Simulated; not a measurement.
# C₆H₁₂BNSi₂ (SMILES BN([SiH2][SiH3])c1ccccc1): what the fields show

Input file:

```
crystal:
  periodic: [false, false, false]
  atoms:
    - {symbol: B, position_ang: [-1.332704, -2.327582, -0.636364]}
    - {symbol: N, position_ang: [-0.971760, -1.122283, -0.014623]}
    - {symbol: Si, position_ang: [-1.457050, -0.757667, 1.647438]}
    - {symbol: Si, position_ang: [0.370908, 0.129528, 2.817439]}
    - {symbol: C, position_ang: [-0.163303, -0.151174, -0.666664]}
    - {symbol: C, position_ang: [-0.519688, 1.193427, -0.634627]}
    - {symbol: C, position_ang: [0.281516, 2.144697, -1.246497]}
    - {symbol: C, position_ang: [1.443342, 1.765058, -1.899181]}
    - {symbol: C, position_ang: [1.800744, 0.424698, -1.931835]}
    - {symbol: C, position_ang: [1.008701, -0.528230, -1.314327]}
    - {symbol: H, position_ang: [-1.988694, -3.117107, -0.022603]}
    - {symbol: H, position_ang: [-0.987899, -2.537540, -1.762364]}
    - {symbol: H, position_ang: [-2.587308, 0.213822, 1.670687]}
    - {symbol: H, position_ang: [-1.930744, -2.026130, 2.251738]}
    - {symbol: H, position_ang: [1.593731, -0.661869, 2.516157]}
    - {symbol: H, position_ang: [0.091453, 0.040728, 4.277629]}
    - {symbol: H, position_ang: [0.613834, 1.553333, 2.469806]}
    - {symbol: H, position_ang: [-1.439801, 1.492853, -0.144555]}
    - {symbol: H, position_ang: [-0.010915, 3.187941, -1.216761]}
    - {symbol: H, position_ang: [2.069291, 2.508902, -2.377443]}
    - {symbol: H, position_ang: [2.711452, 0.117505, -2.433104]}
    - {symbol: H, position_ang: [1.295295, -1.572909, -1.321344]}
basis:
  gaussian: {orbitals: def2-TZVPP}
hamiltonian: {xc: pbe0, dispersion: d4}
output: {orbitals: {seedname: orbitals}}
```

Command:

```sh
dft run in.yaml --threads 4 --pin off --events-out ev --progress --plain --max-ram 66560MiB --backend cuda --devices 0, --max-vram 37GiB
```

Geometry: PBE0-D4/def2-TZVP.

Theory: RKS PBE0-D4/def2-TZVPP.

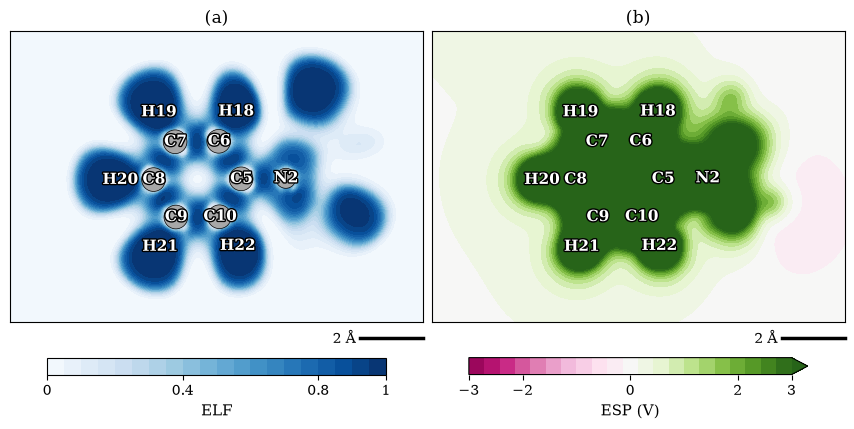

Figure 1. (a) ELF; (b) electrostatic potential on the plane of atoms C7, C8 and H20. Grey discs cover the atomic cores in the ELF map.

What does the map show?

Answer.
- The plane passes through N, C and H nuclei.
- C–C (1.38 Å): the ELF peaks at about 0.95 between the atoms (localised, covalent bonding).
- C–N (1.42 Å): the ELF peaks at about 0.90 between the atoms; localised, covalent bonding.
- C–H (1.08 Å): the ELF climbs to about 1 towards the hydrogen, as it does in any bond to H; an ordinary covalent bond to hydrogen.
- The potential has no marked negative region in this plane.

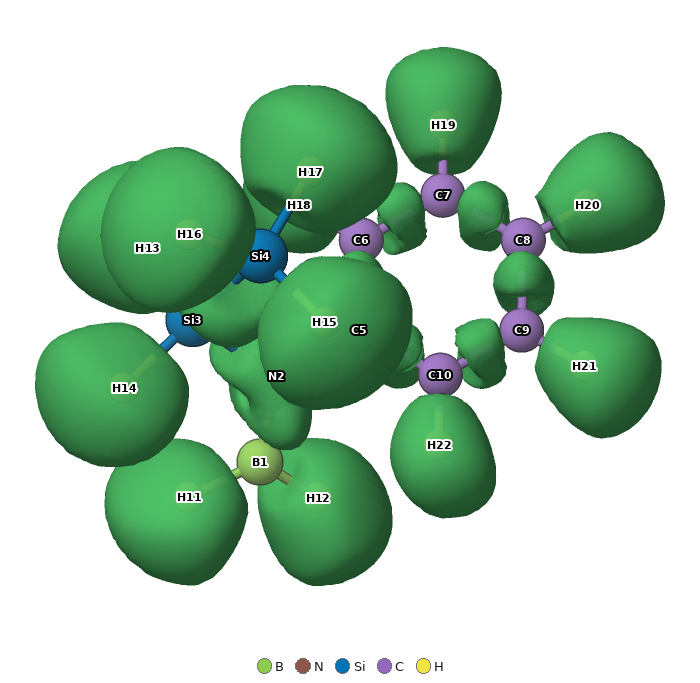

Figure 2. Isosurface of the ELF at 0.75 (green), seen at a tilt. Only the valence region is drawn (cores and ρ < 0.01 e/Å³ removed).

What do the ELF domains correspond to?

Answer. The ELF exceeds this value in six regions between bonded C–C atoms (shared pairs), one region between bonded Si–Si atoms (shared pairs), twelve regions around hydrogen nuclei and one region on N in which the atom's valence shell and bonds are merged.


 B–N (1.40 Å): the ELF peaks at about 0.90 between the atoms, as expected for a short, strongly polar bond.

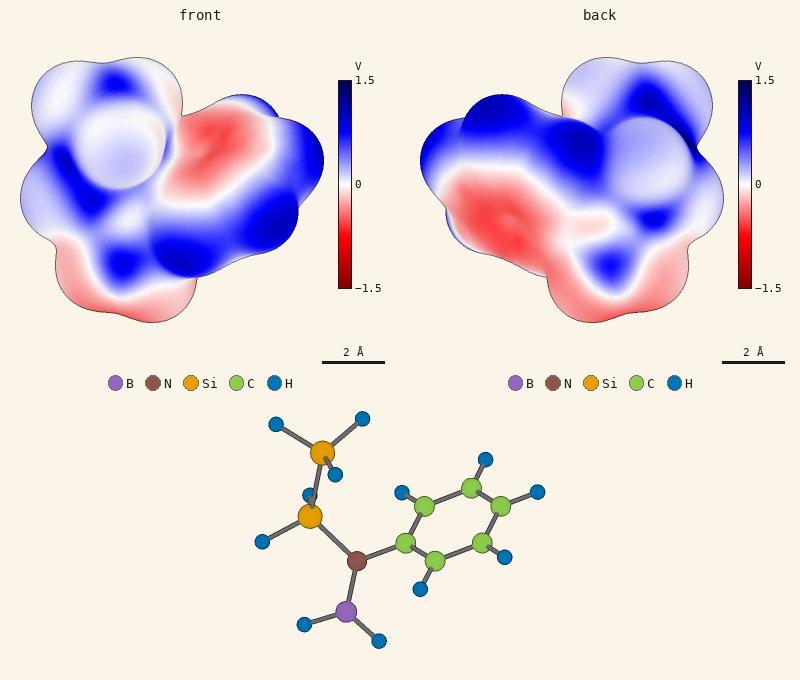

Figure 3. The molecular electrostatic potential painted on the density surface at 0.002 e/bohr³, seen from the front and from behind; red is negative and blue positive. The bare structure is drawn below in the same view.

Where is the surface potential most negative and most positive?

Answer. The most negative region (about −0.5 V) lies over the π face of the C atoms, the most positive (about +1.1 V) over Si3 and H18.

Run time: the PBE0-D4/def2-TZVPP single point behind this (22 atoms in its input) needed 7 s (wall time) on one NVIDIA H100 GPU, with 4 threads of AMD EPYC 7R13. The host and GPU were shared with other jobs. The program was a development build.
